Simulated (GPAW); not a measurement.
**Geometry relaxation of AlH₃Cl (charge −1) (part 1 of 5)**

System: AlH₃Cl, charge −1.
Method: PBE/dzp, RKS, dispersion D3(0), scalar-relativistic datasets (GPAW 26.7.0).

The atoms were displaced at random from an optimised geometry.

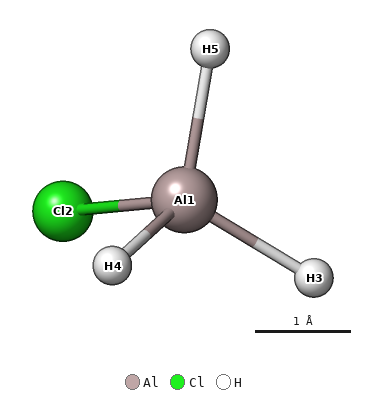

Figure 1. The input geometry (ball-and-stick view, seen at a tilt; atoms are numbered from 1 in the order of the input). Sticks mark near contacts.

## Input file (mol_relax.py)
```python
from ase.calculators.mixing import SumCalculator
from ase.io import read, write
from ase.optimize import LBFGS
from dftd3.ase import DFTD3
from gpaw import GPAW
from gpaw.utilities.adjust_cell import adjust_cell

atoms = read('mol.xyz')
adjust_cell(atoms, 5.0, h=0.16)

calculator = GPAW(mode='lcao',
                  charge=-1,
                  mixer={'name': 'msr1', 'beta': 0.4, 'nmaxold': 10, 'weight': 50.0},
                  maxiter=60,
                  symmetry='off',
                  xc='PBE',
                  basis='dzp',
                  h=0.16,
                  txt='-')
atoms.calc = SumCalculator([DFTD3(method='PBE', damping='d3zero'), calculator])

opt = LBFGS(atoms, trajectory='mol.traj', maxstep=0.04)
converged = opt.run(fmax=0.01, steps=60)
print('Converged:', converged)
print(f'Final energy: {atoms.get_potential_energy():.5f} eV')
print(f'r(H3-Al0)               {atoms.get_distance(3, 0):.4f} Ang')
print(f'r(H2-Al0): {atoms.get_distance(2, 0):.4f} Ang')
write('relaxed.xyz', atoms)
```

## File mol.xyz
```
5

Al     0.065873     0.006777    -0.023864
Cl    -1.553857     0.008122     1.260487
H      0.187245     1.488378    -0.698986
H     -0.213044    -1.130004    -1.192596
H      1.368868    -0.381455     0.879632
```

Run as:
```bash
OMP_NUM_THREADS=1 python mol_relax.py
```

## The program's output
```
__  _  _
 | _ |_)|_||  |
 |__||  | ||/\| - 26.7.0

units:  Angstrom and eV
cores:  1
OpenMP: False

Versions:
  Python: 3.12.14
  ASE:    3.29.0
  Numpy:  2.5.5
  Scipy:  1.18.1
  Libxc:  7.0.0

Input parameters:
  mode=LCAO(),
  basis={'default': 'dzp'},
  charge=-1,
  h=0.16,
  maxiter=60,
  mixer=MSR1(name='msr1', nmaxold=10, beta=0.4, reg=0.005, gb_scale=1.0, max_A=0.75, trust_scale=1.0, soft_lim=4.0, hard_lim=6.0, weight=50.0, sigma=0.015, g_ss=None),
  symmetry=Symmetry(point_group=False, time_reversal=False),
  xc=XC(name='PBE')
         .--------------------------------.
        /|                                |
       / |                                |
      /  |                                |
     /   |                                |
    /    |                                |
   /     |                                |
  /      |                                |
 *       |                                |
 |       |                                |
 |       |                                |
 |       |        Cl     H                |
 |       |            Al                  |
 |       |                                |
 |       |          H                     |
 |       |                                |
 |       .--------------------------------.
 |      /                                /
 |     /                                /
 |    /                                /
 |   /                                /
 |  /                                /
 | /                                /
 |/                                /
 *--------------------------------*

Atoms  # Å, Bohr magnetons
|   | symbol |        x |        y |        z |    initial magnetic moments |
|---|--------|----------|----------|----------|-----------------------------|
| 0 |     Al | 6.878367 | 6.227590 | 6.342191 | ( 0.0000,  0.0000,  0.0000) |
| 1 |     Cl | 5.258637 | 6.228935 | 7.626542 | ( 0.0000,  0.0000,  0.0000) |
| 2 |      H | 6.999739 | 7.709191 | 5.667069 | ( 0.0000,  0.0000,  0.0000) |
| 3 |      H | 6.599450 | 5.090809 | 5.173459 | ( 0.0000,  0.0000,  0.0000) |
| 4 |      H | 8.181362 | 5.839358 | 7.245687 | ( 0.0000,  0.0000,  0.0000) |

Unit cell  # Å
| periodic |         x |         y |         z |   lengths |    angles |
|----------|-----------|-----------|-----------|-----------|-----------|
|       no | 13.440000 |  0.000000 |  0.000000 | 13.440000 | 90.000000 |
|       no |  0.000000 | 12.800000 |  0.000000 | 12.800000 | 90.000000 |
|       no |  0.000000 |  0.000000 | 12.800000 | 12.800000 | 90.000000 |

Number of symmetries: 1
Symmetry operations  # r_c * U_cc + t_c -> r_c
|   | kind |            matrix            |
|---|------|------------------------------|
| 0 |  E   |  1, 0, 0,  0, 1, 0,  0, 0, 1 |

BZ-sampling:
  Number of BZ points: 1
  Number of IBZ points: 1

  Monkhorst-Pack size: [1, 1, 1]
  Monkhorst-Pack shift: [0, 0, 0]

K-points  # in reciprocal-cell coordinates
|   |                                coordinates |     weight |
|---|--------------------------------------------|------------|
| 0 | (  0.00000000,   0.00000000,   0.00000000) | 1.00000000 |

basis functions: 41
Spin-components: 1 (collinear spins)
Bands:           11
Projectors:      19
Spin-degeneracy: 2
Datatype:        <class 'float'>

  Storage: CPU
  Wave functions: 3_608 bytes (3_608 per core)

Parallelization:
  kpt:    1
  domain: 1
  band:   1

Density:
  Valence electrons: 13.0
  Components: 1
  Grid points: [84 80 80]
  Charge: -1.0  # |e|

Potential:
  Grid points: [84 80 80]

species:
  Al:
    name:    Aluminium
    Z:       13.0
    valence: 3
    core:    10
    charge:  0.0  # [|e|]
    file:    Al.PBE.gz
    compensation charges:
      type: gauss
      rc: 0.34  # [Å]
      lmax: 2
    cutoffs:
      filter: 1.91  # [Å]
      core: 2.36  # [Å]
    projectors
    | kind |    occ | energy [eV] | rcut [Å] |
    |------|--------|-------------|----------|
    |   3s |  2.000 |      -7.753 |    1.085 |
    |   3p |  1.000 |      -2.712 |    1.085 |
    |    s |        |      19.459 |    1.085 |
    |    p |        |      24.499 |    1.085 |
    |    d |        |       0.000 |    1.085 |

    LCAO basis set for Al:
      Name: dzp
      File: Al.dzp.basis.gz
      Number of radial functions: 5
      Number of spherical harmonics: 13
        l=0, rc=7.8750 Bohr: 3s-sz confined orbital
        l=1, rc=10.4219 Bohr: 3p-sz confined orbital
        l=0, rc=4.6094 Bohr: 3s-dz split-valence wave
        l=1, rc=6.2812 Bohr: 3p-dz split-valence wave
        l=2, rc=10.4219 Bohr: d-type Gaussian polarization
      Number of RI-basis functions 0

  Cl:
    name:    Chlorine
    Z:       17.0
    valence: 7
    core:    10
    charge:  0.0  # [|e|]
    file:    Cl.PBE.gz
    compensation charges:
      type: gauss
      rc: 0.25  # [Å]
      lmax: 2
    cutoffs:
      filter: 1.40  # [Å]
      core: 1.49  # [Å]
    projectors
    | kind |    occ | energy [eV] | rcut [Å] |
    |------|--------|-------------|----------|
    |   3s |  2.000 |     -20.689 |    0.794 |
    |   3p |  5.000 |      -8.594 |    0.794 |
    |    s |        |       6.523 |    0.794 |
    |    p |        |      18.617 |    0.794 |
    |    d |        |       0.000 |    0.794 |

    LCAO basis set for Cl:
      Name: dzp
      File: Cl.dzp.basis.gz
      Number of radial functions: 5
      Number of spherical harmonics: 13
        l=0, rc=5.1719 Bohr: 3s-sz confined orbital
        l=1, rc=6.2656 Bohr: 3p-sz confined orbital
        l=0, rc=2.8281 Bohr: 3s-dz split-valence wave
        l=1, rc=3.5156 Bohr: 3p-dz split-valence wave
        l=2, rc=6.2656 Bohr: d-type Gaussian polarization
      Number of RI-basis functions 0

  H:
    name:    Hydrogen
    Z:       1.0
    valence: 1
    core:    0
    charge:  0.0  # [|e|]
    file:    H.PBE.gz
    compensation charges:
      type: gauss
      rc: 0.15  # [Å]
      lmax: 2
    cutoffs:
      filter: 0.85  # [Å]
      core: 0.53  # [Å]
    projectors
    | kind |    occ | energy [eV] | rcut [Å] |
    |------|--------|-------------|----------|
    |   1s |  1.000 |      -6.494 |    0.476 |
    |    s |        |      20.717 |    0.476 |
    |    p |        |       0.000 |    0.476 |

    LCAO basis set for H:
      Name: dzp
      File: H.dzp.basis.gz
      Number of radial functions: 3
      Number of spherical harmonics: 5
        l=0, rc=6.4219 Bohr: 1s-sz confined orbital
        l=0, rc=3.6094 Bohr: 1s-dz split-valence wave
        l=1, rc=6.4219 Bohr: p-type Gaussian polarization
      Number of RI-basis functions 0

Reference energy: -19195.843147  # eV

eigensolver:
  <gpaw.new.lcao.eigensolver.LCAOEigensolver object at 0x7f297a359df0>
density mixing:
  MSR1-Mixer
  Pratt-step length: 0.4
  Maximum mixing coefficient: 0.75
  Old densities: 10
  SVD Regularization: 0.005
  Good broyden scale: 1.0
  Trust region scale: 1.0
  Backstep threshold: 4.0
  History deletion threshold: 6.0
  Fourier metric: weight=50.0, sigma=0.015

occupation numbers:
  # Zero width

FastPoissonSolver using
    Stencil: 6*3+1=19 point O(h^6) finite-difference Laplacian
    FFT axes: []
    FST axes: [np.int64(1), np.int64(2), np.int64(0)]

xc functional:
  name: PBE with 2 nearest neighbor stencil
interpolation: tri-quintic # 5. degree polynomial

         .--------------------------------.
        /|                                |
       / |                                |
      /  |                                |
     /   |                                |
    /    |                                |
   /     |                                |
  /      |                                |
 *       |                                |
 |       |                                |
 |       |                                |
 |       |        Cl     H                |
 |       |            Al                  |
 |       |                                |
 |       |          H                     |
 |       |                                |
 |       .--------------------------------.
 |      /                                /
 |     /                                /
 |    /                                /
 |   /                                /
 |  /                                /
 | /                                /
 |/                                /
 *--------------------------------*

Atoms  # Å, Bohr magnetons
|   | symbol |        x |        y |        z |    initial magnetic moments |
|---|--------|----------|----------|----------|-----------------------------|
| 0 |     Al | 6.878367 | 6.227590 | 6.342191 | ( 0.0000,  0.0000,  0.0000) |
| 1 |     Cl | 5.258637 | 6.228935 | 7.626542 | ( 0.0000,  0.0000,  0.0000) |
| 2 |      H | 6.999739 | 7.709191 | 5.667069 | ( 0.0000,  0.0000,  0.0000) |
| 3 |      H | 6.599450 | 5.090809 | 5.173459 | ( 0.0000,  0.0000,  0.0000) |
| 4 |      H | 8.181362 | 5.839358 | 7.245687 | ( 0.0000,  0.0000,  0.0000) |

Unit cell  # Å
| periodic |         x |         y |         z |   lengths |    angles |
|----------|-----------|-----------|-----------|-----------|-----------|
|       no | 13.440000 |  0.000000 |  0.000000 | 13.440000 | 90.000000 |
|       no |  0.000000 | 12.800000 |  0.000000 | 12.800000 | 90.000000 |
|       no |  0.000000 |  0.000000 | 12.800000 | 12.800000 | 90.000000 |

Number of symmetries: 1
Symmetry operations  # r_c * U_cc + t_c -> r_c
|   | kind |            matrix            |
|---|------|------------------------------|
| 0 |  E   |  1, 0, 0,  0, 1, 0,  0, 0, 1 |

BZ-sampling:
  Number of BZ points: 1
  Number of IBZ points: 1

  Monkhorst-Pack size: [1, 1, 1]
  Monkhorst-Pack shift: [0, 0, 0]

K-points  # in reciprocal-cell coordinates
|   |                                coordinates |     weight |
|---|--------------------------------------------|------------|
| 0 | (  0.00000000,   0.00000000,   0.00000000) | 1.00000000 |

basis functions: 41
Spin-components: 1 (collinear spins)
Bands:           11
Projectors:      19
Spin-degeneracy: 2
Datatype:        <class 'float'>

  Storage: CPU
  Wave functions: 3_608 bytes (3_608 per core)

Parallelization:
  kpt:    1
  domain: 1
  band:   1

Density:
  Valence electrons: 13.0
  Components: 1
  Grid points: [84 80 80]
  Charge: -1.0  # |e|

Potential:
  Grid points: [84 80 80]

species:
  Al:
    name:    Aluminium
    Z:       13.0
    valence: 3
    core:    10
    charge:  0.0  # [|e|]
    file:    Al.PBE.gz
    compensation charges:
      type: gauss
      rc: 0.34  # [Å]
      lmax: 2
    cutoffs:
      filter: 1.91  # [Å]
      core: 2.36  # [Å]
    projectors
    | kind |    occ | energy [eV] | rcut [Å] |
    |------|--------|-------------|----------|
    |   3s |  2.000 |      -7.753 |    1.085 |
    |   3p |  1.000 |      -2.712 |    1.085 |
    |    s |        |      19.459 |    1.085 |
    |    p |        |      24.499 |    1.085 |
    |    d |        |       0.000 |    1.085 |

    LCAO basis set for Al:
      Name: dzp
      File: Al.dzp.basis.gz
      Number of radial functions: 5
      Number of spherical harmonics: 13
        l=0, rc=7.8750 Bohr: 3s-sz confined orbital
        l=1, rc=10.4219 Bohr: 3p-sz confined orbital
        l=0, rc=4.6094 Bohr: 3s-dz split-valence wave
        l=1, rc=6.2812 Bohr: 3p-dz split-valence wave
        l=2, rc=10.4219 Bohr: d-type Gaussian polarization
      Number of RI-basis functions 0

  Cl:
    name:    Chlorine
    Z:       17.0
    valence: 7
    core:    10
    charge:  0.0  # [|e|]
    file:    Cl.PBE.gz
    compensation charges:
      type: gauss
      rc: 0.25  # [Å]
      lmax: 2
    cutoffs:
      filter: 1.40  # [Å]
      core: 1.49  # [Å]
    projectors
    | kind |    occ | energy [eV] | rcut [Å] |
    |------|--------|-------------|----------|
    |   3s |  2.000 |     -20.689 |    0.794 |
    |   3p |  5.000 |      -8.594 |    0.794 |
    |    s |        |       6.523 |    0.794 |
    |    p |        |      18.617 |    0.794 |
    |    d |        |       0.000 |    0.794 |

    LCAO basis set for Cl:
      Name: dzp
      File: Cl.dzp.basis.gz
      Number of radial functions: 5
      Number of spherical harmonics: 13
        l=0, rc=5.1719 Bohr: 3s-sz confined orbital
        l=1, rc=6.2656 Bohr: 3p-sz confined orbital
        l=0, rc=2.8281 Bohr: 3s-dz split-valence wave
        l=1, rc=3.5156 Bohr: 3p-dz split-valence wave
        l=2, rc=6.2656 Bohr: d-type Gaussian polarization
      Number of RI-basis functions 0

  H:
    name:    Hydrogen
    Z:       1.0
    valence: 1
    core:    0
    charge:  0.0  # [|e|]
    file:    H.PBE.gz
    compensation charges:
      type: gauss
      rc: 0.15  # [Å]
      lmax: 2
    cutoffs:
      filter: 0.85  # [Å]
      core: 0.53  # [Å]
    projectors
    | kind |    occ | energy [eV] | rcut [Å] |
    |------|--------|-------------|----------|
    |   1s |  1.000 |      -6.494 |    0.476 |
    |    s |        |      20.717 |    0.476 |
    |    p |        |       0.000 |    0.476 |

    LCAO basis set for H:
      Name: dzp
      File: H.dzp.basis.gz
      Number of radial functions: 3
      Number of spherical harmonics: 5
        l=0, rc=6.4219 Bohr: 1s-sz confined orbital
        l=0, rc=3.6094 Bohr: 1s-dz split-valence wave
        l=1, rc=6.4219 Bohr: p-type Gaussian polarization
      Number of RI-basis functions 0

Reference energy: -19195.843147  # eV

eigensolver:
  <gpaw.new.lcao.eigensolver.LCAOEigensolver object at 0x7f297a231550>
density mixing:
  MSR1-Mixer
  Pratt-step length: 0.4
  Maximum mixing coefficient: 0.75
  Old densities: 10
  SVD Regularization: 0.005
  Good broyden scale: 1.0
  Trust region scale: 1.0
  Backstep threshold: 4.0
  History deletion threshold: 6.0
  Fourier metric: weight=50.0, sigma=0.015

occupation numbers:
  # Zero width

FastPoissonSolver using
    Stencil: 6*3+1=19 point O(h^6) finite-difference Laplacian
    FFT axes: []
    FST axes: [np.int64(1), np.int64(2), np.int64(0)]

xc functional:
  name: PBE with 2 nearest neighbor stencil
interpolation: tri-quintic # 5. degree polynomial

Initialization done in: 39.606 s

convergence criteria:
- Maximum [total energy] change in last 3 cyles: 0.0005 eV / valence electron
- Maximum integral of absolute [dens]ity change: 0.0001 electrons / valence electron
- Maximum integral of absolute [eigenst]ate change: 4e-08 eV^2 / valence electron
maximum number of iterations: 60

SCF iterations
|iter     |     time |      energy | eigst |  dens |
|---------|----------|-------------|-------|-------|
|iter:   1| 00:00:40 |  -17.745391 |      c|       |
|iter:   2| 00:00:46 |  -17.359650 |      c| -0.85 |
|iter:   3| 00:00:50 |  -17.327670 |      c| -1.17 |
|iter:   4| 00:00:55 |  -17.330341 |      c| -1.73 |
|iter:   5| 00:01:00 |  -17.330508c|      c| -2.40 |
|iter:   6| 00:01:05 |  -17.330510c|      c| -3.20 |
|iter:   7| 00:01:09 |  -17.330511c|      c| -3.76 |
|iter:   8| 00:01:15 |  -17.330511c|      c| -4.48c|

Converged in 8 steps
SCF loop duration: 34.591 s (4.324 s/step)
Energy contributions relative to reference atoms: (reference = -19195.843147)

Energy contributions:
  Kinetic:          30.604992
  Coulomb:         -25.001386
  Zero:              0.012636
  External:          0.000000
  Xc:              -22.946753
  Entropy:           0.000000
  Spinorbit:         0.000000
  ----------------------------
  Free energy:     -17.330511
  Extrapolated:    -17.330511

dipole moment: (-6.596446, -6.206326, -6.550878)  # |e|*Ang
```

Run time: the GPAW run behind this (5 atoms in its input) took 9 min of wall time on one thread of Intel Xeon at 2.5 GHz (Skylake/Cascade Lake). The host was shared with other jobs.
